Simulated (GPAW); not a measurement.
# Electron bands of MoSe₂

A single layer of MoSe₂ with a hexagonal cell, 3.3 Å from its lowest to its highest nuclei, a = 3.242 Å in the plane. The bands below were calculated in GPAW with the LDA functional (a plane-wave cutoff of 450 eV). Dots are the computed points. Zero is the top of the valence band.

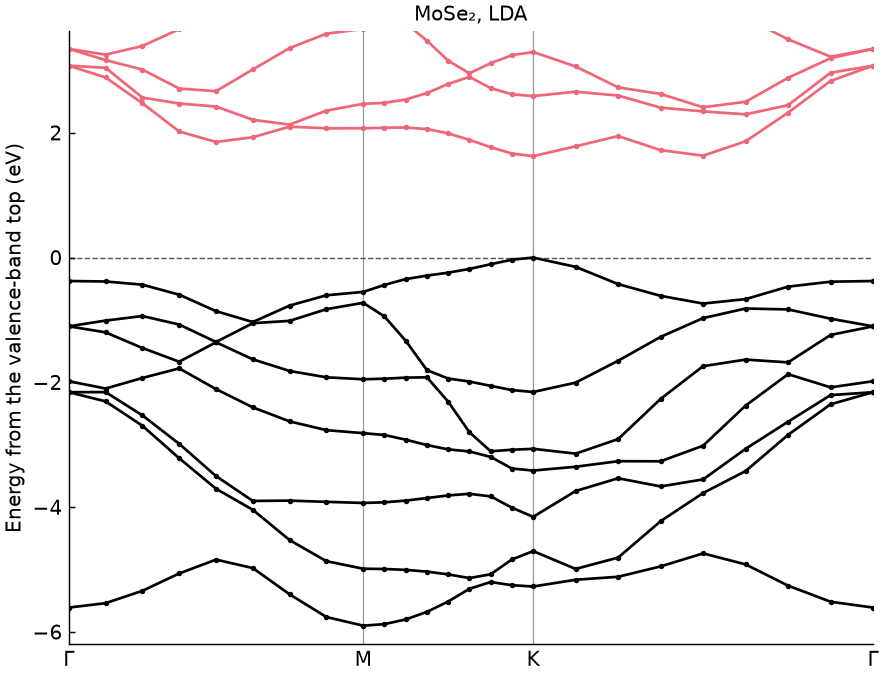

Both band edges lie at K on this path. The smallest gap on the path, 1.63 eV, is a vertical one to within 0.01 eV. Another minimum, between K and Γ (about 50 % of the way from K), lies only 7 meV higher. The uppermost set of filled bands, seven in number, spans 5.9 eV on these lines. Gaps from LDA tend to fall short of measured ones, often by a third or more. The run leaves out spin–orbit coupling, which splits some of these bands by up to a few tenths of an eV.

| point | highest filled (eV) | lowest empty (eV) | difference (eV) |
| --- | --- | --- | --- |
| Γ | −0.38 | 3.08 | 3.45 |
| M | −0.55 | 2.07 | 2.62 |
| K | 0.00 | 1.63 | 1.63 |

Wall times in the study that this comes from, which may hold more runs than are used here (GPAW, LDA, MoSe2, 3 atoms, cutoff 450 eV), all on 16 MPI ranks of Arm Neoverse V2, shared host:

| run | k-mesh | wall time |
| --- | --- | --- |
| SCF | 12×12×1 | 5.1 s |
| bands | – | 4.5 s |

Each time is that of one step. Some steps read the files of earlier runs, which need not all be listed here.
